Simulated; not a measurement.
**Molecular dynamics of BH₂OF (part 1 of 4)**

The run: molecular dynamics of BH₂OF. Method and program: RKS B3LYP/def2-mTZVP.

It belongs to a series of runs on one base structure; here: dynamics from the start.

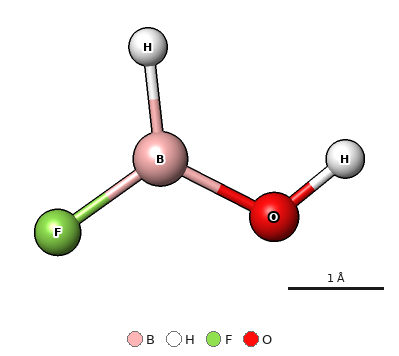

*The input geometry (ball-and-stick view, seen at a tilt).*

## The input
```yaml
crystal:
  periodic: [false, false, false]
  atoms:
    - { symbol: B, position_ang: [0.004043, -0.080684, -0.034131] }
    - { symbol: H, position_ang: [-0.031587, -0.123791, 1.154903] }
    - { symbol: F, position_ang: [1.150274, 0.223873, -0.636648] }
    - { symbol: O, position_ang: [-1.064293, -0.325446, -0.82327] }
    - { symbol: H, position_ang: [-1.867238, -0.540652, -0.332354] }
basis:
  gaussian: { orbitals: def2-mTZVP }
hamiltonian:
  xc: b3lyp
md:
  timestep: 0.5
  n_steps: 100
  ensemble: nvt_langevin
  temperature: 1000.0
  initial_velocities: maxwell_boltzmann
  seed: 587876
  friction: 0.01
```

Run on 1 thread of Intel Xeon @ 2.50GHz (Skylake/Cascade Lake), 32 GiB of memory available, shared host.

Launched with:
```bash
dft run input.yaml --threads 1 --pin off --max-ram 2048MiB --backend cpu --events-out ev --progress --plain --runs-dir out
```

## Log
```
Engine: dft, x86_64-unknown-linux-gnu
Functional definition: B3LYP
  parameter a0 = 0.2
  parameter ax = 0.72
  parameter ac = 0.81
  exchange = (1 - a0 - ax)*slater_x + ax*b88_x + a0*exact_x
  correlation = (1 - ac)*vwn_rpa_c + ac*lyp_c
557 factors; their error is unknown
mean field evaluation 1: about -5473.1318 eV, gradient 5.7e1 eV
mean field evaluation 2: about -5463.7229 eV, gradient 9.3e1 eV
mean field evaluation 4: about -5478.0205 eV, gradient 4.8e0 eV
mean field evaluation 8: about -5478.0512 eV, gradient 1.4e-2 eV
mean field -5478.05364032 eV, -201.3147581237 hartree, gradient 5.9e-5 eV, S^2 0.000000; 0 other end points of the search recorded, 0 dependent functions left out
the calculation of the forces begins
reference -5478.05383454 eV, -201.3147652612 hartree; 12, 12 occupied and 56, 56 virtual orbitals, 557 factors
md step     0: t =     0.00 fs  T =   800.0 K  F+E_penalty+E_count = -5478.05364032 eV  E_kin = 0.517040 eV  (24 SCF iters)
these checks for a lower state are left out or cut short: starts, cluster_reference, orbital_swaps, neighbouring_geometries, increment
557 factors; their error is unknown
mean field evaluation 16: about -5478.0417 eV, gradient 1.1e0 eV
mean field -5478.04772623 eV, -201.3145407848 hartree, gradient 2.5e-5 eV, S^2 0.000000; 0 other end points of the search recorded, 0 dependent functions left out
the calculation of the forces begins
reference -5478.04792072 eV, -201.3145479323 hartree; 12, 12 occupied and 56, 56 virtual orbitals, 557 factors
md step     1: t =     0.50 fs  T =   846.2 K  F+E_penalty+E_count = -5478.04772623 eV  E_kin = 0.546924 eV  (30 SCF iters)
[... from here on the SCF iterations and repeated set-up lines of each step are left out, up to the last step ...]
md step     2: t =     1.00 fs  T =   874.6 K  F+E_penalty+E_count = -5478.03125494 eV  E_kin = 0.565225 eV  (30 SCF iters)
md step     3: t =     1.50 fs  T =   804.0 K  F+E_penalty+E_count = -5478.00935656 eV  E_kin = 0.519629 eV  (30 SCF iters)
md step     4: t =     2.00 fs  T =   748.9 K  F+E_penalty+E_count = -5477.98906116 eV  E_kin = 0.484015 eV  (30 SCF iters)
md step     5: t =     2.50 fs  T =   782.7 K  F+E_penalty+E_count = -5477.97465186 eV  E_kin = 0.505848 eV  (30 SCF iters)
md step     6: t =     3.00 fs  T =   773.8 K  F+E_penalty+E_count = -5477.96276728 eV  E_kin = 0.500121 eV  (31 SCF iters)
md step     7: t =     3.50 fs  T =   745.1 K  F+E_penalty+E_count = -5477.95040338 eV  E_kin = 0.481563 eV  (30 SCF iters)
md step     8: t =     4.00 fs  T =   644.2 K  F+E_penalty+E_count = -5477.93504608 eV  E_kin = 0.416333 eV  (32 SCF iters)
md step     9: t =     4.50 fs  T =   565.4 K  F+E_penalty+E_count = -5477.91642237 eV  E_kin = 0.365414 eV  (31 SCF iters)
md step    10: t =     5.00 fs  T =   495.6 K  F+E_penalty+E_count = -5477.89445543 eV  E_kin = 0.320282 eV  (31 SCF iters)
md step    11: t =     5.50 fs  T =   501.5 K  F+E_penalty+E_count = -5477.86917416 eV  E_kin = 0.324100 eV  (30 SCF iters)
md step    12: t =     6.00 fs  T =   450.1 K  F+E_penalty+E_count = -5477.84085350 eV  E_kin = 0.290877 eV  (31 SCF iters)
md step    13: t =     6.50 fs  T =   398.6 K  F+E_penalty+E_count = -5477.81470355 eV  E_kin = 0.257603 eV  (31 SCF iters)
md step    14: t =     7.00 fs  T =   358.0 K  F+E_penalty+E_count = -5477.79668378 eV  E_kin = 0.231399 eV  (32 SCF iters)
md step    15: t =     7.50 fs  T =   343.5 K  F+E_penalty+E_count = -5477.78919167 eV  E_kin = 0.221974 eV  (25 SCF iters)
md step    16: t =     8.00 fs  T =   306.4 K  F+E_penalty+E_count = -5477.79173882 eV  E_kin = 0.198032 eV  (32 SCF iters)
md step    17: t =     8.50 fs  T =   363.1 K  F+E_penalty+E_count = -5477.79719885 eV  E_kin = 0.234697 eV  (31 SCF iters)
md step    18: t =     9.00 fs  T =   339.8 K  F+E_penalty+E_count = -5477.79881789 eV  E_kin = 0.219638 eV  (31 SCF iters)
md step    19: t =     9.50 fs  T =   325.4 K  F+E_penalty+E_count = -5477.79736773 eV  E_kin = 0.210286 eV  (32 SCF iters)
md step    20: t =    10.00 fs  T =   371.7 K  F+E_penalty+E_count = -5477.79435505 eV  E_kin = 0.240200 eV  (31 SCF iters)
md step    21: t =    10.50 fs  T =   377.7 K  F+E_penalty+E_count = -5477.79196832 eV  E_kin = 0.244108 eV  (31 SCF iters)
md step    22: t =    11.00 fs  T =   361.3 K  F+E_penalty+E_count = -5477.79373535 eV  E_kin = 0.233522 eV  (32 SCF iters)
md step    23: t =    11.50 fs  T =   461.7 K  F+E_penalty+E_count = -5477.80470493 eV  E_kin = 0.298425 eV  (31 SCF iters)
md step    24: t =    12.00 fs  T =   502.5 K  F+E_penalty+E_count = -5477.82660450 eV  E_kin = 0.324737 eV  (32 SCF iters)
md step    25: t =    12.50 fs  T =   561.1 K  F+E_penalty+E_count = -5477.85426365 eV  E_kin = 0.362667 eV  (32 SCF iters)
md step    26: t =    13.00 fs  T =   539.0 K  F+E_penalty+E_count = -5477.88072824 eV  E_kin = 0.348373 eV  (31 SCF iters)
md step    27: t =    13.50 fs  T =   601.4 K  F+E_penalty+E_count = -5477.90153731 eV  E_kin = 0.388675 eV  (31 SCF iters)
md step    28: t =    14.00 fs  T =   622.0 K  F+E_penalty+E_count = -5477.91239427 eV  E_kin = 0.401970 eV  (31 SCF iters)
md step    29: t =    14.50 fs  T =   645.1 K  F+E_penalty+E_count = -5477.91325148 eV  E_kin = 0.416953 eV  (31 SCF iters)
md step    30: t =    15.00 fs  T =   625.6 K  F+E_penalty+E_count = -5477.91077945 eV  E_kin = 0.404334 eV  (31 SCF iters)
md step    31: t =    15.50 fs  T =   607.8 K  F+E_penalty+E_count = -5477.91036891 eV  E_kin = 0.392849 eV  (25 SCF iters)
md step    32: t =    16.00 fs  T =   616.7 K  F+E_penalty+E_count = -5477.91233166 eV  E_kin = 0.398566 eV  (30 SCF iters)
md step    33: t =    16.50 fs  T =   621.0 K  F+E_penalty+E_count = -5477.91696041 eV  E_kin = 0.401324 eV  (30 SCF iters)
md step    34: t =    17.00 fs  T =   585.5 K  F+E_penalty+E_count = -5477.92039774 eV  E_kin = 0.378439 eV  (30 SCF iters)
md step    35: t =    17.50 fs  T =   672.3 K  F+E_penalty+E_count = -5477.91889778 eV  E_kin = 0.434491 eV  (30 SCF iters)
md step    36: t =    18.00 fs  T =   626.6 K  F+E_penalty+E_count = -5477.91024464 eV  E_kin = 0.405002 eV  (30 SCF iters)
md step    37: t =    18.50 fs  T =   628.7 K  F+E_penalty+E_count = -5477.89309651 eV  E_kin = 0.406325 eV  (30 SCF iters)
md step    38: t =    19.00 fs  T =   578.0 K  F+E_penalty+E_count = -5477.87120628 eV  E_kin = 0.373588 eV  (30 SCF iters)
md step    39: t =    19.50 fs  T =   544.4 K  F+E_penalty+E_count = -5477.85079872 eV  E_kin = 0.351820 eV  (30 SCF iters)
md step    40: t =    20.00 fs  T =   509.3 K  F+E_penalty+E_count = -5477.83471744 eV  E_kin = 0.329132 eV  (30 SCF iters)
md step    41: t =    20.50 fs  T =   531.4 K  F+E_penalty+E_count = -5477.82495282 eV  E_kin = 0.343470 eV  (30 SCF iters)
md step    42: t =    21.00 fs  T =   500.6 K  F+E_penalty+E_count = -5477.82523709 eV  E_kin = 0.323531 eV  (30 SCF iters)
md step    43: t =    21.50 fs  T =   528.5 K  F+E_penalty+E_count = -5477.83377438 eV  E_kin = 0.341567 eV  (30 SCF iters)
md step    44: t =    22.00 fs  T =   474.9 K  F+E_penalty+E_count = -5477.84398162 eV  E_kin = 0.306899 eV  (30 SCF iters)
md step    45: t =    22.50 fs  T =   518.4 K  F+E_penalty+E_count = -5477.85278727 eV  E_kin = 0.335070 eV  (30 SCF iters)
md step    46: t =    23.00 fs  T =   566.5 K  F+E_penalty+E_count = -5477.85452456 eV  E_kin = 0.366126 eV  (30 SCF iters)
md step    47: t =    23.50 fs  T =   574.0 K  F+E_penalty+E_count = -5477.85007394 eV  E_kin = 0.370961 eV  (30 SCF iters)
md step    48: t =    24.00 fs  T =   564.8 K  F+E_penalty+E_count = -5477.84835264 eV  E_kin = 0.365003 eV  (25 SCF iters)
md step    49: t =    24.50 fs  T =   546.7 K  F+E_penalty+E_count = -5477.85975326 eV  E_kin = 0.353359 eV  (30 SCF iters)
md step    50: t =    25.00 fs  T =   587.8 K  F+E_penalty+E_count = -5477.88721674 eV  E_kin = 0.379908 eV  (29 SCF iters)
md step    51: t =    25.50 fs  T =   680.9 K  F+E_penalty+E_count = -5477.92013634 eV  E_kin = 0.440075 eV  (29 SCF iters)
md step    52: t =    26.00 fs  T =   822.5 K  F+E_penalty+E_count = -5477.94565766 eV  E_kin = 0.531603 eV  (29 SCF iters)
md step    53: t =    26.50 fs  T =   848.4 K  F+E_penalty+E_count = -5477.95474858 eV  E_kin = 0.548353 eV  (29 SCF iters)
md step    54: t =    27.00 fs  T =   756.8 K  F+E_penalty+E_count = -5477.95018223 eV  E_kin = 0.489143 eV  (30 SCF iters)
md step    55: t =    27.50 fs  T =   847.8 K  F+E_penalty+E_count = -5477.93983301 eV  E_kin = 0.547905 eV  (29 SCF iters)
md step    56: t =    28.00 fs  T =   818.5 K  F+E_penalty+E_count = -5477.92955724 eV  E_kin = 0.529013 eV  (31 SCF iters)
md step    57: t =    28.50 fs  T =   798.8 K  F+E_penalty+E_count = -5477.92810542 eV  E_kin = 0.516294 eV  (30 SCF iters)
md step    58: t =    29.00 fs  T =   731.7 K  F+E_penalty+E_count = -5477.93591351 eV  E_kin = 0.472892 eV  (31 SCF iters)
md step    59: t =    29.50 fs  T =   725.1 K  F+E_penalty+E_count = -5477.94984063 eV  E_kin = 0.468635 eV  (30 SCF iters)
md step    60: t =    30.00 fs  T =   733.2 K  F+E_penalty+E_count = -5477.96587345 eV  E_kin = 0.473897 eV  (30 SCF iters)
md step    61: t =    30.50 fs  T =   742.9 K  F+E_penalty+E_count = -5477.97852596 eV  E_kin = 0.480120 eV  (31 SCF iters)
md step    62: t =    31.00 fs  T =   722.9 K  F+E_penalty+E_count = -5477.98258916 eV  E_kin = 0.467233 eV  (30 SCF iters)
md step    63: t =    31.50 fs  T =   714.4 K  F+E_penalty+E_count = -5477.97410852 eV  E_kin = 0.461729 eV  (30 SCF iters)
md step    64: t =    32.00 fs  T =   701.1 K  F+E_penalty+E_count = -5477.95318198 eV  E_kin = 0.453152 eV  (30 SCF iters)
md step    65: t =    32.50 fs  T =   707.3 K  F+E_penalty+E_count = -5477.92366030 eV  E_kin = 0.457117 eV  (25 SCF iters)
md step    66: t =    33.00 fs  T =   682.5 K  F+E_penalty+E_count = -5477.89430871 eV  E_kin = 0.441094 eV  (30 SCF iters)
md step    67: t =    33.50 fs  T =   632.3 K  F+E_penalty+E_count = -5477.87188964 eV  E_kin = 0.408659 eV  (30 SCF iters)
md step    68: t =    34.00 fs  T =   585.7 K  F+E_penalty+E_count = -5477.85835566 eV  E_kin = 0.378536 eV  (30 SCF iters)
md step    69: t =    34.50 fs  T =   537.5 K  F+E_penalty+E_count = -5477.85178714 eV  E_kin = 0.347411 eV  (30 SCF iters)
md step    70: t =    35.00 fs  T =   591.1 K  F+E_penalty+E_count = -5477.84461396 eV  E_kin = 0.382036 eV  (30 SCF iters)
md step    71: t =    35.50 fs  T =   573.5 K  F+E_penalty+E_count = -5477.83334388 eV  E_kin = 0.370667 eV  (30 SCF iters)
md step    72: t =    36.00 fs  T =   622.9 K  F+E_penalty+E_count = -5477.81741524 eV  E_kin = 0.402555 eV  (30 SCF iters)
md step    73: t =    36.50 fs  T =   562.1 K  F+E_penalty+E_count = -5477.80069808 eV  E_kin = 0.363280 eV  (30 SCF iters)
md step    74: t =    37.00 fs  T =   542.8 K  F+E_penalty+E_count = -5477.79097026 eV  E_kin = 0.350791 eV  (30 SCF iters)
md step    75: t =    37.50 fs  T =   503.6 K  F+E_penalty+E_count = -5477.79073467 eV  E_kin = 0.325506 eV  (30 SCF iters)
md step    76: t =    38.00 fs  T =   553.5 K  F+E_penalty+E_count = -5477.79619976 eV  E_kin = 0.357726 eV  (31 SCF iters)
md step    77: t =    38.50 fs  T =   528.5 K  F+E_penalty+E_count = -5477.80467116 eV  E_kin = 0.341579 eV  (31 SCF iters)
md step    78: t =    39.00 fs  T =   517.5 K  F+E_penalty+E_count = -5477.81321988 eV  E_kin = 0.334456 eV  (31 SCF iters)
md step    79: t =    39.50 fs  T =   573.0 K  F+E_penalty+E_count = -5477.81682646 eV  E_kin = 0.370361 eV  (31 SCF iters)
md step    80: t =    40.00 fs  T =   556.1 K  F+E_penalty+E_count = -5477.81433181 eV  E_kin = 0.359402 eV  (31 SCF iters)
md step    81: t =    40.50 fs  T =   570.9 K  F+E_penalty+E_count = -5477.80768942 eV  E_kin = 0.368992 eV  (31 SCF iters)
md step    82: t =    41.00 fs  T =   624.4 K  F+E_penalty+E_count = -5477.79997322 eV  E_kin = 0.403525 eV  (25 SCF iters)
md step    83: t =    41.50 fs  T =   685.6 K  F+E_penalty+E_count = -5477.79554736 eV  E_kin = 0.443091 eV  (30 SCF iters)
md step    84: t =    42.00 fs  T =   714.8 K  F+E_penalty+E_count = -5477.79960747 eV  E_kin = 0.462003 eV  (30 SCF iters)
md step    85: t =    42.50 fs  T =   690.6 K  F+E_penalty+E_count = -5477.80617975 eV  E_kin = 0.446363 eV  (30 SCF iters)
md step    86: t =    43.00 fs  T =   774.5 K  F+E_penalty+E_count = -5477.80502362 eV  E_kin = 0.500572 eV  (30 SCF iters)
md step    87: t =    43.50 fs  T =   757.3 K  F+E_penalty+E_count = -5477.79113280 eV  E_kin = 0.489439 eV  (30 SCF iters)
md step    88: t =    44.00 fs  T =   658.6 K  F+E_penalty+E_count = -5477.76435308 eV  E_kin = 0.425630 eV  (31 SCF iters)
md step    89: t =    44.50 fs  T =   551.1 K  F+E_penalty+E_count = -5477.73254293 eV  E_kin = 0.356180 eV  (31 SCF iters)
md step    90: t =    45.00 fs  T =   462.6 K  F+E_penalty+E_count = -5477.70029475 eV  E_kin = 0.298970 eV  (32 SCF iters)
md step    91: t =    45.50 fs  T =   378.3 K  F+E_penalty+E_count = -5477.67340680 eV  E_kin = 0.244490 eV  (31 SCF iters)
md step    92: t =    46.00 fs  T =   374.9 K  F+E_penalty+E_count = -5477.65740720 eV  E_kin = 0.242291 eV  (30 SCF iters)
md step    93: t =    46.50 fs  T =   432.1 K  F+E_penalty+E_count = -5477.65368212 eV  E_kin = 0.279266 eV  (30 SCF iters)
md step    94: t =    47.00 fs  T =   418.6 K  F+E_penalty+E_count = -5477.66690040 eV  E_kin = 0.270559 eV  (30 SCF iters)
md step    95: t =    47.50 fs  T =   464.4 K  F+E_penalty+E_count = -5477.69304216 eV  E_kin = 0.300172 eV  (30 SCF iters)
md step    96: t =    48.00 fs  T =   542.9 K  F+E_penalty+E_count = -5477.72406840 eV  E_kin = 0.350903 eV  (30 SCF iters)
md step    97: t =    48.50 fs  T =   621.1 K  F+E_penalty+E_count = -5477.75068027 eV  E_kin = 0.401443 eV  (30 SCF iters)
md step    98: t =    49.00 fs  T =   669.4 K  F+E_penalty+E_count = -5477.76463955 eV  E_kin = 0.432612 eV  (30 SCF iters)
md step    99: t =    49.50 fs  T =   671.6 K  F+E_penalty+E_count = -5477.76431530 eV  E_kin = 0.434037 eV  (25 SCF iters)
these checks for a lower state are left out or cut short: starts, cluster_reference, orbital_swaps, neighbouring_geometries, increment
557 factors; their error is unknown
mean field -5477.75699588 eV, -201.3038566416 hartree, gradient 2.3e-5 eV, S^2 0.000000; 0 other end points of the search recorded, 0 dependent functions left out
the calculation of the forces begins
reference -5477.75719053 eV, -201.3038637948 hartree; 12, 12 occupied and 56, 56 virtual orbitals, 557 factors
557 factors; their error is unknown
mean field -5477.75699588 eV, -201.3038566416 hartree, gradient 2.3e-5 eV, S^2 0.000000; 1 other end points of the search recorded, 0 dependent functions left out
the calculation of the forces begins
reference -5477.75719053 eV, -201.3038637948 hartree; 12, 12 occupied and 56, 56 virtual orbitals, 557 factors
md step   100: t =    50.00 fs  T =   660.7 K  F+E_penalty+E_count = -5477.75699588 eV  E_kin = 0.427019 eV  (25 SCF iters)
```

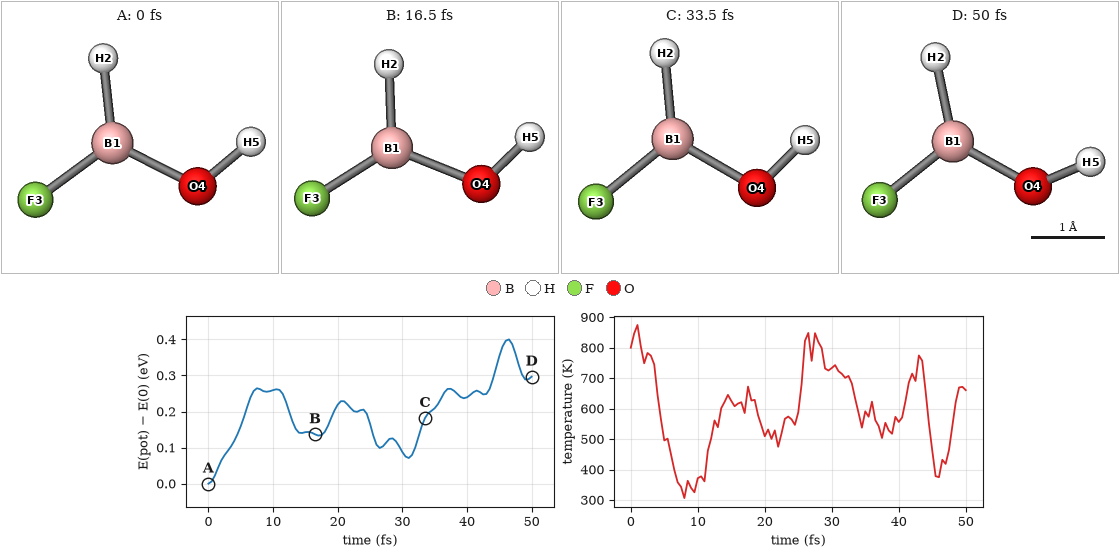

*Frames of the molecular dynamics (ball-and-stick, seen at a tilt) above the curves, on which the letters mark them.*

The trajectory kept here has 101 frames over 50 fs. The temperature starts at 800 K, ranges from 306 to 875 K and averages 632 K over the second half. The potential energy ends 0.297 eV above its first value. After an unweighted best fit of the last frame on the first, the root-mean-square displacement is 0.14 Å.

```
Total energy: -5477.75719053 eV, -201.3038637948 hartree
Atom 0 at    -0.033028    -0.408012    -0.056836 Å, force     0.682790    -0.790511     1.518179 eV/Å
Atom 1 at     0.266913    -1.233729     0.756154 Å, force    -0.370414    -0.109688    -0.165304 eV/Å
Atom 2 at     0.919842     0.379239    -0.461980 Å, force     1.896552     0.773274    -0.589239 eV/Å
Atom 3 at    -1.191718    -0.079264    -0.554493 Å, force    -0.569970     1.169431    -1.615085 eV/Å
Atom 4 at    -2.041229    -0.304861    -0.262040 Å, force    -1.638958    -1.042505     0.851450 eV/Å
Dipole moment:    -0.432093    -0.239934     0.182385 e Å
```

## Trajectory as extended XYZ (Å, eV, eV/Å), 101 frames, from step=0 to step=100
```
5
Properties=species:S:1:pos:R:3:forces:R:3 step=0 time_fs=0.0 energy=-5478.05364 temperature=800.0
B     0.0040   -0.0807   -0.0341    0.0008   0.0014  -0.0003
H    -0.0316   -0.1238    1.1549    0.0010  -0.0002   0.0012
F     1.1503    0.2239   -0.6366    0.0014  -0.0001   0.0006
O    -1.0643   -0.3254   -0.8233   -0.0027  -0.0009  -0.0007
H    -1.8672   -0.5407   -0.3324   -0.0006  -0.0002  -0.0007
5
Properties=species:S:1:pos:R:3:forces:R:3 step=1 time_fs=0.5 energy=-5478.04773 temperature=846.2
B     0.0037   -0.0895   -0.0379    0.1387   0.1140  -0.0560
H    -0.0455   -0.1404    1.1447    0.0651  -0.0176   0.1476
F     1.1522    0.2277   -0.6349   -0.0899  -0.0483   0.0411
O    -1.0657   -0.3230   -0.8236   -0.5971  -0.1845   0.2229
H    -1.8690   -0.5457   -0.3118    0.4832   0.1365  -0.3556
5
Properties=species:S:1:pos:R:3:forces:R:3 step=2 time_fs=1.0 energy=-5478.03125 temperature=874.6
B     0.0026   -0.0988   -0.0414    0.3139   0.2389  -0.1416
H    -0.0596   -0.1573    1.1342    0.1249  -0.0387   0.3092
F     1.1542    0.2315   -0.6327   -0.2037  -0.1052   0.0934
O    -1.0672   -0.3206   -0.8242   -1.1048  -0.3516   0.4217
H    -1.8691   -0.5509   -0.2913    0.8698   0.2566  -0.6826
5
Properties=species:S:1:pos:R:3:forces:R:3 step=3 time_fs=1.5 energy=-5478.00936 temperature=804.0
B     0.0012   -0.1080   -0.0445    0.5042   0.3699  -0.2811
H    -0.0740   -0.1740    1.1228    0.1815  -0.0633   0.5025
F     1.1561    0.2352   -0.6306   -0.3317  -0.1676   0.1556
O    -1.0691   -0.3184   -0.8249   -1.4464  -0.4791   0.5527
H    -1.8658   -0.5563   -0.2725    1.0923   0.3402  -0.9297
5
Properties=species:S:1:pos:R:3:forces:R:3 step=4 time_fs=2.0 energy=-5477.98906 temperature=748.9
B    -0.0001   -0.1166   -0.0476    0.6849   0.4932  -0.4088
H    -0.0865   -0.1906    1.1124    0.2303  -0.0888   0.6721
F     1.1581    0.2390   -0.6284   -0.4602  -0.2296   0.2117
O    -1.0716   -0.3161   -0.8253   -1.6097  -0.5583   0.6023
H    -1.8595   -0.5613   -0.2566    1.1548   0.3834  -1.0773
5
Properties=species:S:1:pos:R:3:forces:R:3 step=5 time_fs=2.5 energy=-5477.97465 temperature=782.7
B    -0.0007   -0.1252   -0.0510    0.8300   0.6132  -0.5219
H    -0.0973   -0.2068    1.1028    0.2746  -0.1171   0.8162
F     1.1602    0.2426   -0.6261   -0.5737  -0.2910   0.2550
O    -1.0747   -0.3136   -0.8254   -1.5775  -0.5774   0.5607
H    -1.8497   -0.5632   -0.2432    1.0465   0.3723  -1.1100
5
Properties=species:S:1:pos:R:3:forces:R:3 step=6 time_fs=3.0 energy=-5477.96277 temperature=773.8
B    -0.0009   -0.1341   -0.0542    0.9657   0.7411  -0.6432
H    -0.1076   -0.2220    1.0942    0.3177  -0.1479   0.9392
F     1.1622    0.2461   -0.6241   -0.6826  -0.3563   0.3004
O    -1.0780   -0.3112   -0.8253   -1.3903  -0.5496   0.4543
H    -1.8351   -0.5632   -0.2301    0.7896   0.3126  -1.0507
5
Properties=species:S:1:pos:R:3:forces:R:3 step=7 time_fs=3.5 energy=-5477.95040 temperature=745.1
B    -0.0015   -0.1426   -0.0571    1.1177   0.8689  -0.7389
H    -0.1171   -0.2371    1.0880    0.3590  -0.1740   1.0045
F     1.1644    0.2497   -0.6222   -0.8152  -0.4291   0.3568
O    -1.0818   -0.3092   -0.8252   -1.1021  -0.4862   0.2937
H    -1.8185   -0.5628   -0.2183    0.4407   0.2204  -0.9162
```

Run time: the B3LYP/def2-mTZVP dynamics run behind this (5 atoms in its input) took 3.1 min (wall time) on one thread of Intel Xeon Platinum 8259CL (Skylake/Cascade Lake). The machine was shared, and the program was a development build.
